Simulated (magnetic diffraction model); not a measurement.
# TiCuS₂: nuclear and magnetic neutron lines

A calculated neutron powder pattern of TiCuS₂ in the monoclinic space group C2/m, with a = 6.756 Å, b = 3.489 Å, c = 7.077 Å and β = 103.4°, at a wavelength of 2.41 Å. The crystal is hypothetical, and its magnetic structure is assumed: ferromagnetic order, moments of 0.8 μ_B on Ti along b; form factor of Ti³⁺. Intensities are relative to the strongest nuclear line (100).

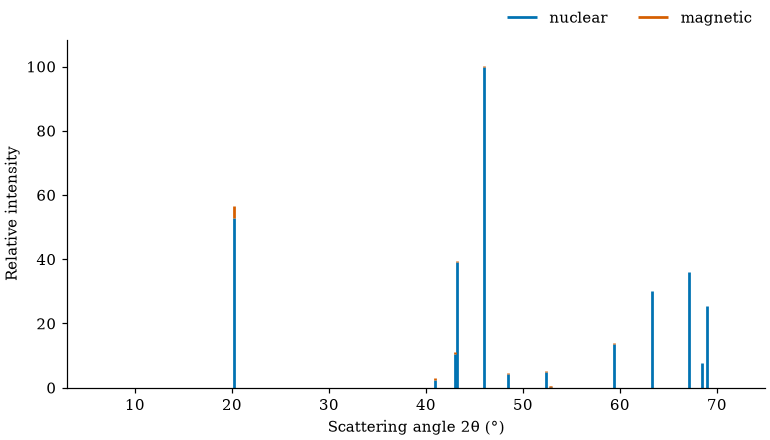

The magnetic cell is the crystal's own, so magnetic lines stand where its lattice allows nuclear ones. The magnetic part is strongest on 0 0 1 at 20.2°, where it makes up 7 % of the line. Past 46° no magnetic part reaches 8 % of the strongest one here. Two things weaken it with growing angle: the geometric (Lorentz) factor of a powder pattern, and the form factor of the magnetic electrons.
